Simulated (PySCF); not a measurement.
C3H2FNOS: NMR shielding calculation

C3H2FNOS, SMILES Oc1cnc(F)s1, computed with GIAO PBE0/6-31G* NMR shielding, non-relativistic, gas phase (PySCF 2.14.0).

The geometry comes from this level: GFN1-xTB. Figures and captions count atoms from 1; the log counts them from 0 in places.

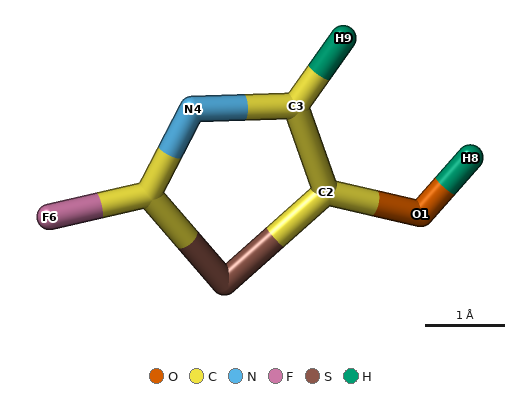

**Figure 1.** The structure (stick view, seen at an oblique angle; atoms are numbered from 1 in the order of the input). Bond lengths as drawn: C–C 1.36 Å, C–F 1.31 Å, C–H 1.08 Å, C–N 1.28 to 1.38 Å, C–O 1.35 Å, C–S 1.73 to 1.74 Å and H–O 0.97 Å.

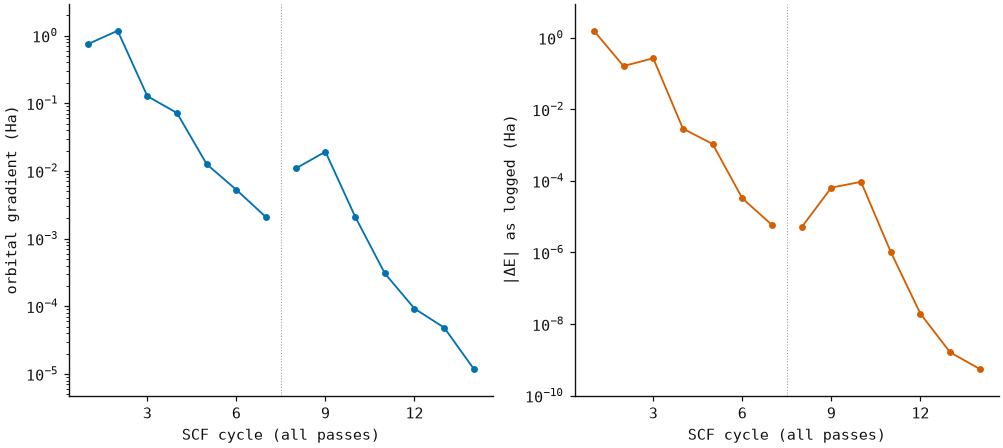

**Figure 2.** Convergence of the self-consistent field: orbital gradient and size of the energy change against the SCF cycle. The dotted line marks the change from a coarse to the final integration grid. The first 7 cycles use a coarse grid, the final grid takes over at cycle 8, and the field converges after 14 cycles in all.

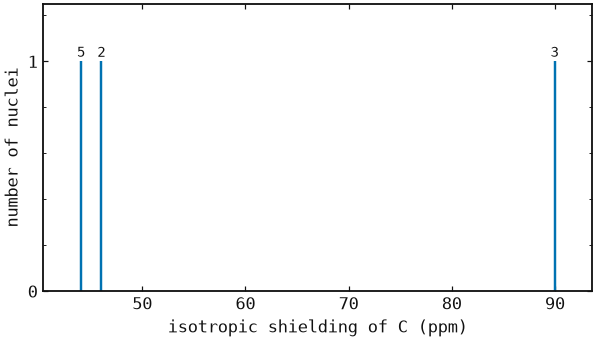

**Figure 3.** Isotropic shieldings of the carbon nuclei in this fixed geometry, labelled by atom number; shielding grows to the right, so chemical shift grows to the left. The least shielded is C5 (44.1 ppm), the most shielded C3 (90.0 ppm).

The input that produced these results follows, with the program's output.

### Input
```
{"job": {"xc": "PBE0", "basis": "6-31G*", "kind": "nmr", "pop": false}, "charge": 0, "multiplicity": 1}
O     -1.947667    -0.918767    -0.257972
C     -0.687104    -0.436959    -0.275243
C     -0.266415     0.851135    -0.308122
N      1.103757     0.987884    -0.317136
C      1.673221    -0.153103    -0.292020
F      2.978227    -0.302497    -0.293772
S      0.646353    -1.549964    -0.254116
H     -2.598240    -0.203708    -0.269045
H     -0.888571     1.731972    -0.326822
```

The first line tells a small driver script what to run in PySCF; the rest is the geometry in Å.

Run as:
```bash
OMP_NUM_THREADS=1 python <driver script> task.json out
```

### What the program printed
```
coarse grid: 9360 points
cycle   1  E = -742.9120205807  dE =  1.568e+00  |g| = 7.471e-01  |ddm| = 3.522e+00
cycle   2  E = -742.7502996350  dE =  1.617e-01  |g| = 1.176e+00  |ddm| = 1.348e+00
cycle   3  E = -743.0173594467  dE = -2.671e-01  |g| = 1.273e-01  |ddm| = 9.413e-01
cycle   4  E = -743.0202455164  dE = -2.886e-03  |g| = 7.166e-02  |ddm| = 1.805e-01
cycle   5  E = -743.0213192570  dE = -1.074e-03  |g| = 1.256e-02  |ddm| = 6.744e-02
cycle   6  E = -743.0213519265  dE = -3.267e-05  |g| = 5.257e-03  |ddm| = 1.694e-02
cycle   7  E = -743.0213577970  dE = -5.871e-06  |g| = 2.069e-03  |ddm| = 7.296e-03
final grid: 89920 points
cycle   8  E = -742.9645347227  dE = -5.075e-06  |g| = 1.085e-02  |ddm| = 2.355e-02
cycle   9  E = -742.9644698546  dE =  6.487e-05  |g| = 1.922e-02  |ddm| = 3.206e-02
cycle  10  E = -742.9645638273  dE = -9.397e-05  |g| = 2.114e-03  |ddm| = 2.174e-02
cycle  11  E = -742.9645648675  dE = -1.040e-06  |g| = 3.066e-04  |ddm| = 1.961e-03
cycle  12  E = -742.9645648870  dE = -1.953e-08  |g| = 9.237e-05  |ddm| = 3.635e-04
cycle  13  E = -742.9645648887  dE = -1.623e-09  |g| = 4.842e-05  |ddm| = 1.415e-04
cycle  14  E = -742.9645648892  dE = -5.543e-10  |g| = 1.184e-05  |ddm| = 5.770e-05
converged SCF energy = -742.9645648892

GIAO shielding tensors (ppm)
atom      isotropic    diamagn.    paramagn.     s11        s22        s33       span
  0 O      248.459     390.794    -142.334    214.598    257.012    273.769     59.171
  1 C       46.027     256.867    -210.840     -8.804     61.602     85.282     94.086
  2 C       89.954     257.655    -167.701     38.412    101.721    129.729     91.317
  3 N       -7.515     328.866    -336.382   -242.412     26.913    192.952    435.364
  4 C       44.058     260.229    -216.171    -29.548     65.541     96.182    125.730
  5 F      273.393     468.960    -195.567    167.913    325.448    326.817    158.904
  6 S      403.544    1057.739    -654.195    279.487    449.801    481.343    201.856
  7 H       28.704      29.013      -0.309     21.140     26.721     38.252     17.113
  8 H       26.136      30.887      -4.751     23.125     25.629     29.655      6.530
```

### Summary

| quantity | value |
| --- | --- |
| outcome | converged |
| total energy | −742.964565 hartree |
| HOMO | −6.43 eV |
| LUMO | −0.11 eV |
| dipole moment | 2.76 D |
| isotropic shielding, O | 248.5 ppm |
| isotropic shielding, C | 44.1 to 90.0 ppm |
| isotropic shielding, N | −7.5 ppm |
| isotropic shielding, F | 273.4 ppm |
| isotropic shielding, S | 403.5 ppm |
| hardware | 1 CPU thread, shared host |
| wall time | 7.3 s |
| peak memory | 0.56 GiB |

Hardware: one thread of Arm Neoverse V1. The machine was shared with other jobs.
